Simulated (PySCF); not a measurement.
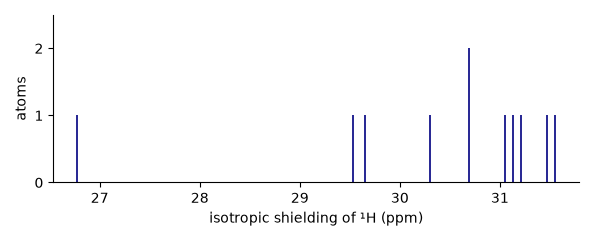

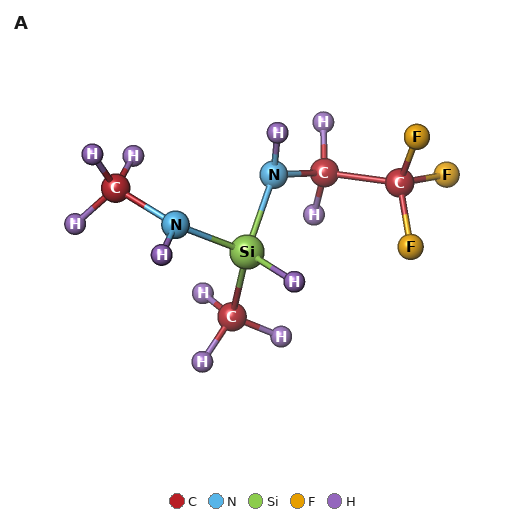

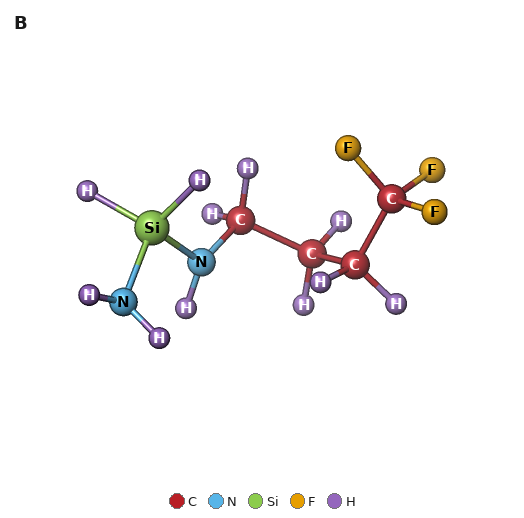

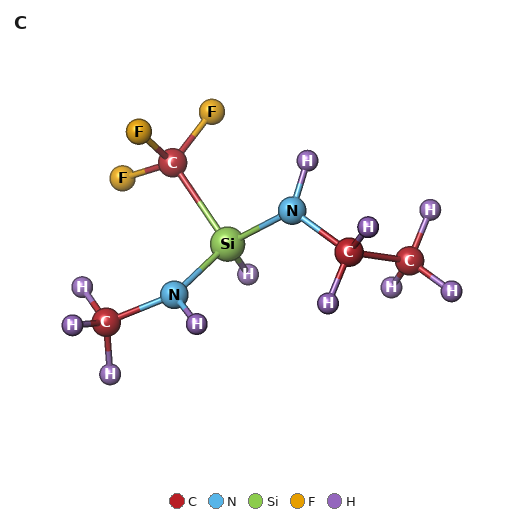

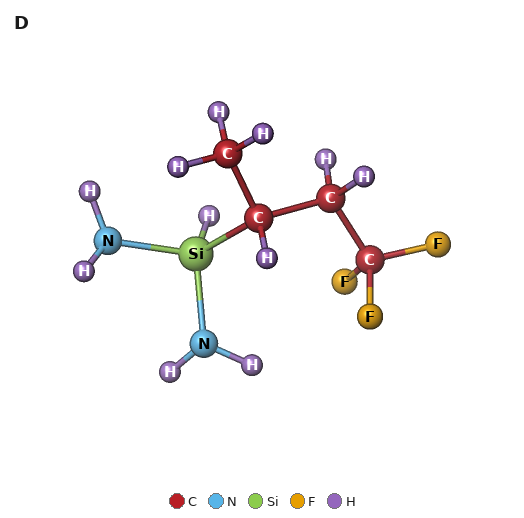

The sticks are computed shieldings of one of the molecules, for one fixed geometry (GFN2-xTB) with near-equal lines merged to their mean. Low shielding means a high chemical shift. Method: GIAO PBE0/pcSseg-1 NMR shielding, non-relativistic, gas phase (PySCF 2.14.0).

**Match the spectrum to a structure.**

D, `C[C@H](CC(F)(F)F)[SiH](N)N`. Its 11 H atoms give lines at 26.77, 29.53, 29.65, 30.30, 30.69 (2 atoms), 31.05, 31.13, 31.21, 31.47, 31.55 ppm.

The geometry is semi-empirical. Around Si such bond lengths and angles can be off by a tenth of an ångström or more and by several degrees, and values that hang on the shape move with them.

Cost: 4 timed runs behind this (PBE0/pcSseg-1 NMR shielding; inputs of 21 atoms) took 47 to 58 s of wall time each, on one thread of Arm Neoverse V2. The hosts were shared with other jobs, which can slow a run.
